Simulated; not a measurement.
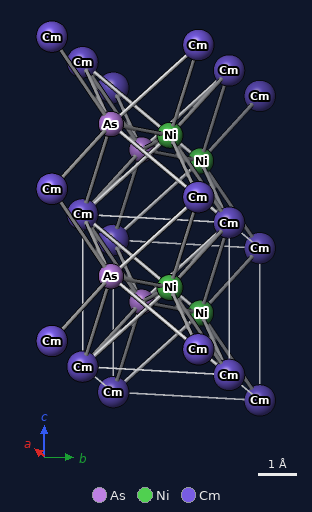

This is the input geometry for a relaxation of a crystal of CmNiAs (built on the SmNiAs-type type) (coarse preliminary run). The picture is a ball-and-stick view of the cell of the calculation, repeated 2 × 1 × 2 with one cell outlined, seen from a free direction.

Case: volume 19.984 Å^3/atom.

Computed with DFT PBEsol, scalar-relativistic, plane waves, PAW.

The input:
```yaml
crystal:
  lattice:
    - [4.107240353, 0.0, 0.0]
    - [-2.0536201765, 3.5569744851, 0.0]
    - [0.0, 0.0, 4.103713018]
  atoms:
    - { symbol: As, position: [0.6666666667, 0.3333333333, 0.5] }
    - { symbol: Ni, position: [0.3333333333, 0.6666666667, 0.5], spin: 0.05 }
    - { symbol: Cm, position: [0.0, 0.0, 0.0], spin: 7.46 }
basis:
  ecutwfc: 420
  ecutrho_ratio: 4
kpoints:
  mp_grid: { grid: [6, 6, 4] }
hamiltonian:
  xc: pbesol
scf:
  occupations: { method: gaussian, width: 0.05 }
output:
  forces: true
  stress: true
  eigenvalues: true
  populations: true
magnetization:
  spin_polarized: true
relax:
  f_tol: 0.04
  max_steps: 40
  cell: { stress_tol: 0.4, fix: [volume] }
```

Command:
```bash
dft run input.yaml --threads 4 --pin off --max-ram 4096MiB --backend cpu --events-out ev --progress --plain --runs-dir out
```

Question: Predict the outcome.

Answer: After 1 accepted move (2 points after the start) the energy has fallen by 0.7 meV per atom. All forces vanish by symmetry, so only the cell relaxes. Pressure: −8.16 GPa at the start and −8.40 GPa at the end. At 1 point the geometry stayed and the basis and grid were re-selected for the new cell (energy shift of less than 0.05 meV per atom at most each time). The atoms keep their places relative to the cell (all moves are under 0.005 Å). The drawn cell changes at constant volume: a = b 4.107 → 4.123 Å (+0.4 %), c 4.104 → 4.073 Å (−0.8 %). Among the contacts that change: As1–Ni2 2.371 → 2.380 Å. The space group stays P-6m2 (No. 187). The run may lie on a higher electronic state than the lowest, so the end point isn't shown to be the ground-state structure.

The structure at the end:

```
As Ni Cm
1.0
     4.12279    0.00000    0.00000
    -2.06140    3.57044    0.00000
     0.00000    0.00000    4.07282
As Ni Cm
1 1 1
Direct
  0.66667 0.33333 0.50000
  0.33333 0.66667 0.50000
  0.00000 0.00000 0.00000
```

Limits of the set-up: the k-point mesh is coarse for a cell with partly filled bands.

Run time: a run of the PBEsol fixed-volume relaxation behind this (3 atoms in its input) took 8.2 s on 4 threads of Arm Neoverse V1, with a peak memory of 0.46 GiB. The host was shared, so the time is rough. The program was a development build.
